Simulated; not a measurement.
This input was run:

```
crystal:
  lattice:
    - [-2.0477468801, 2.0477468801, 2.0477468801]
    - [2.0477468801, -2.0477468801, 2.0477468801]
    - [2.0477468801, 2.0477468801, -2.0477468801]
  atoms:
    - { symbol: Ce, position: [0.0, 0.0, 0.0], spin: 1.0 }
basis:
  ecutwfc: 420
  ecutrho_ratio: 4
kpoints:
  mp_grid: { grid: [5, 5, 5] }
hamiltonian:
  xc: pbe
  hubbard: { sites: [{ species: Ce, l: f, u_eff: 5.0 }] }
scf:
  occupations: { method: gaussian, width: 0.05 }
output:
  forces: true
  stress: true
  eigenvalues: true
  populations: true
  hubbard: { sites: [{ species: Ce, l: f }] }
magnetization:
  spin_polarized: true
```

How will the Ce f shell be filled?

Counting eigenvalues over 0.6 as filled, Ce has 1 filled f state (f¹), 1 up and 0 down; the eigenvalues sum to 1.0.

The run may have settled in a state above the lowest, so this need not be the ground state. The k mesh is coarse for this system.

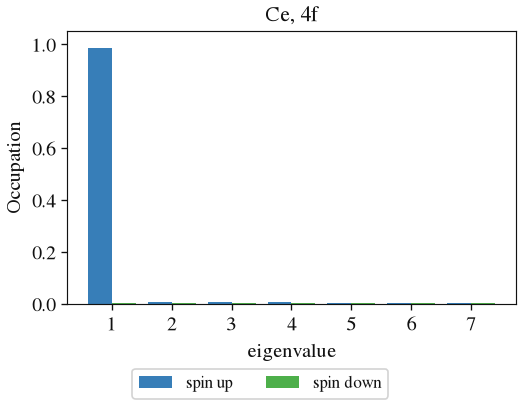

Eigenvalues of the local occupation matrix of the f shell (Löwdin-orthogonalised atomic projectors).

Figure made from data computed with an electronic-structure code.

Run time: the PBE+U single point behind this needed 2.9 s of wall time on 4 threads (processor not recorded). The program was a development build.
